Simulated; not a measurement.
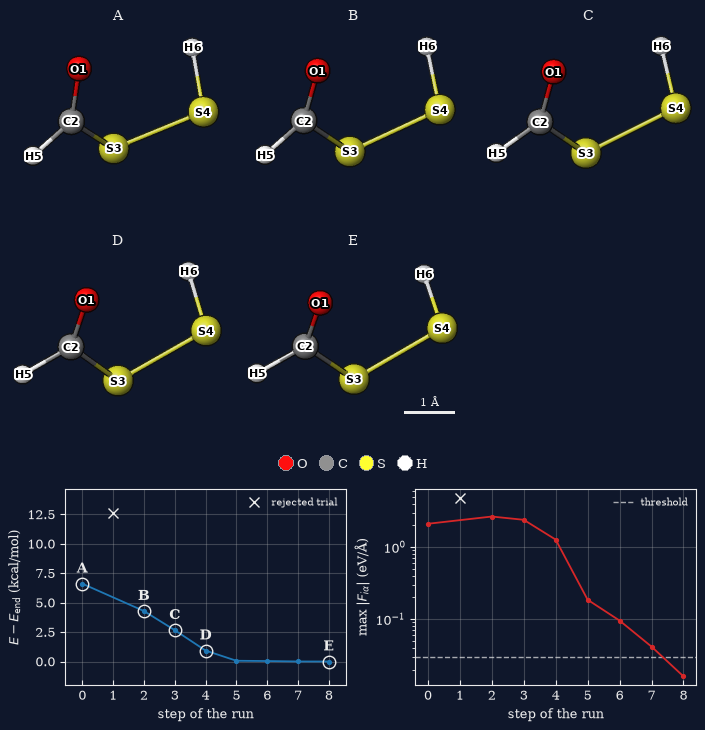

Frames of a relaxation of CH$_{2}$OS$_{2}$ (coarse preliminary run), marked on the history of the run. Style: ball-and-stick. Shown at a tilt.

The start comes from a force field.

These are results of an electronic-structure code, RKS PBE-D4/def2-SVP, not measurements. (force threshold 0.03 eV/Å; at most 200 steps)

> Describe the path.

H5 moves most after the best rigid fit: 0.39 Å. By element the largest moves are H 0.39 Å, O 0.35 Å, S 0.24 Å, C 0.08 Å. Near-neighbour distances that change, for instance: S3–S4 2.006 → 2.085 Å, O1–C2 1.230 → 1.204 Å, C2–S3 1.787 → 1.811 Å, S4–H6 1.390 → 1.368 Å. Among the angles between lasting bonds that change: S3–C2–H5 114.8° → 107.8°, O1–C2–H5 119.1° → 125.0°, S3–S4–H6 98.9° → 96.9°. Among other motions, groups turn about C2–S3 by about 30°. After 7 accepted moves (8 points after the start) the energy has fallen by 6.61 kcal/mol. Largest force component: 2.1 eV/Å at the start, 0.016 eV/Å at the end. The line search rejected the trial step at point 1 of the run, counted from 0. Cost: 9 s on 2 threads of Arm Neoverse V2 (shared host). From step 0 to 2: O1 moves most (0.09 Å), energy −2.32 kcal/mol. From step 2 to 3: H5 moves most (0.10 Å), energy −1.62 kcal/mol. From step 3 to 4: H5 moves most (0.15 Å), energy −1.73 kcal/mol. From step 4 to 8: H6 moves most (0.14 Å), energy −0.93 kcal/mol.

| step | E − E(0), kcal/mol | largest force component, eV/Å | note |
| --- | --- | --- | --- |
| 0 | 0.00 | 2.1064 |  |
| 1 | 6.04 | 4.8479 | rejected |
| 2 | -2.32 | 2.6547 |  |
| 3 | -3.95 | 2.3911 |  |
| 4 | -5.68 | 1.2695 |  |
| 5 | -6.55 | 0.1860 |  |
| 6 | -6.57 | 0.0956 |  |
| 7 | -6.61 | 0.0416 |  |
| 8 | -6.61 | 0.0161 |  |
